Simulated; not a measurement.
# BH2+ (singlet): inputs that go wrong at scale of all distances = 2.423

4 inputs are run for BH2+ (singlet) as typed; the log has to tell whether the result can be used and what must change.

Computed with an electronic-structure code, Gaussian basis. Level: the settings change from run to run.

17 further runs of the same task are left out: 9 that didn't finish, 8 set aside as unsound or not needed.

## Step 1: The geometry

The geometry derives from a PBE0/def2-TZVP stationary point (not a proven minimum). All distances are scaled together.

3 atoms, charge 1, spin multiplicity 1.

Atoms are counted from 1 here; the program's logs count them from 0.

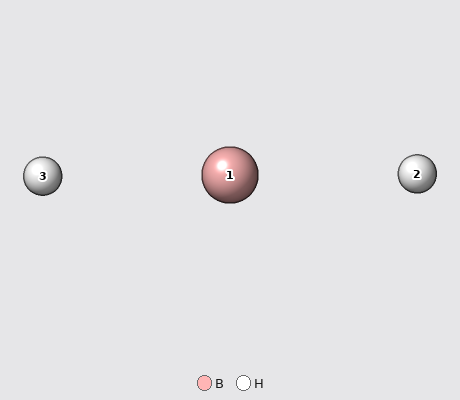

The geometry (boron pink, hydrogen white); atoms are numbered from 1 in the order of the file.

## Step 2: Try 1

in.yaml reads:

```yaml
crystal:
  periodic: [false, false, false]
  atoms:
    - {symbol: B, position_ang: [0.000000, 0.000000, 0.000000]}
    - {symbol: H, position_ang: [0.000000, 0.000000, -2.857156]}
    - {symbol: H, position_ang: [0.000000, 0.000000, 2.857156]}
basis:
  gaussian: {orbitals: "6-31++G**"}
total_charge: 1
correlation: {method: sc_nevpt2, electrons: outside_noble_gas, active_space: {window: {electrons: 2, orbitals: 2}, places: [1, 2]}}
accuracy: high
scf: {lower_state_search: off}
```

Launch:

```sh
dft run in.yaml --threads 1 --pin off --events-out ev --progress --plain --max-ram 2393MiB
```

Log:

```text
Error: invalid value for `correlation.active_space`: name one of window, places and ras
```

It took 0.03 s on 1 thread of Arm Neoverse V2, shared host.

Diagnosis: The run was refused. The active space is defined twice. To mend it, keep one definition.

## Step 3: Try 2

in.yaml reads:

```yaml
crystal:
  periodic: [false, false, false]
  atoms:
    - {symbol: B, position_ang: [0.000000, 0.000000, 0.000000]}
    - {symbol: H, position_ang: [0.000000, 0.000000, -2.857156]}
    - {symbol: H, position_ang: [0.000000, 0.000000, 2.857156]}
basis:
  gaussian: {orbitals: def2-TZVP}
total_charge: 1
correlation: {active_space: {window: {electrons: 2, orbitals: 2}}}
magnetization: {spin_polarized: true, initial_magnetization: 0}
```

Same command.

Log:

```text
Error: invalid value for `correlation.active_space`: it starts from restricted Hartree–Fock orbitals; set hamiltonian.xc: hf without magnetization.spin_polarized
```

Run time: 0.03 s. Hardware: 1 thread of Arm Neoverse V2, shared host.

**Diagnosis.** The run was refused. An active space is asked on unrestricted orbitals. To mend it, drop spin_polarized: true.

## Step 4: Try 3

in.yaml reads:

```yaml
crystal:
  periodic: [false, false, false]
  atoms:
    - {symbol: B, position_ang: [0.000000, 0.000000, 0.000000]}
    - {symbol: H, position_ang: [0.000000, 0.000000, -2.857156]}
    - {symbol: H, position_ang: [0.000000, 0.000000, 2.857156]}
basis:
  gaussian: {orbitals: pcseg-2}
total_charge: 1
magnetization: {spin_polarized: false}
correlation: {method: sc_nevpt2, electrons: outside_noble_gas}
accuracy: high
output: {forces: true}
```

The command is unchanged.

Log:

```text
Error: this correlation method needs an active space: name one as the reference
```

Run time: 0.03 s. Hardware: 1 thread of Arm Neoverse V2, shared host.

What is wrong: The run was refused. This method needs an active space and has none. Cure: add an active_space block.

## Step 5: Try 4

in.yaml reads:

```yaml
crystal:
  periodic: [false, false, false]
  atoms:
    - {symbol: B, position_ang: [0.000000, 0.000000, 0.000000]}
    - {symbol: H, position_ang: [0.000000, 0.000000, -2.857156]}
    - {symbol: H, position_ang: [0.000000, 0.000000, 2.857156]}
basis:
  gaussian: {orbitals: def2-TZVP}
total_charge: 1
magnetization: {spin_polarized: false}
correlation: {method: bccd, electrons: valence, diis_vectors: 4}
scf: {omitted_lower_state_checks: [cluster_reference]}
nroots: 3
output: {forces: true}
```

Same command.

Log:

```text
Error: YAML parse error: error: line 13 column 1: unknown field `nroots`, expected one of crystal, accuracy, basis, kpoints, hamiltonian, magnetization, projection, total_charge, correlation, batch, efield, external_charges, scf, relax, neb, saddle, md, ramp, phonons, dielectric, real_time, elastic, magnetic_configurations, gw, evaluate, workflow, output, checkpoint, execution
  --> <input>:13:1
   |
11 | correlation: {method: bccd, electrons: valence, diis_vectors: 4}
12 | scf: {omitted_lower_state_checks: [cluster_reference]}
13 | nroots: 3
   | ^ unknown field `nroots`, expected one of crystal, accuracy, basis, kpoints, hamiltonian, magnetization, projection, total_charge, correlation, batch, efield, external_charges, scf, relax, neb, saddle, md, ramp, phonons, dielectric, real_time, elastic, magnetic_configurations, gw, evaluate, workflow, output, checkpoint, execution
14 | output: {forces: true}
   |
```

It took 0.03 s on 1 thread of Arm Neoverse V2, shared host.

**Diagnosis.** The run was refused. The input holds a key that the program doesn't read here. Fix: remove it or spell it as the reference does.

## Step 6: Summary

```csv
try,level,ended,cause,time
1,"NEVPT2(2,2)/6-31++G**",refused,the active space is defined twice,0.03 s
2,"CASSCF(2,2)/def2-TZVP",refused,an active space is asked on unrestricted orbitals,0.03 s
3,'sc_nevpt2'/pcseg-2,refused,this method needs an active space and has none,0.03 s
4,BCCD on RHF/def2-TZVP,refused,the input holds a key that the program doesn't read here,0.03 s
```

4 refused.
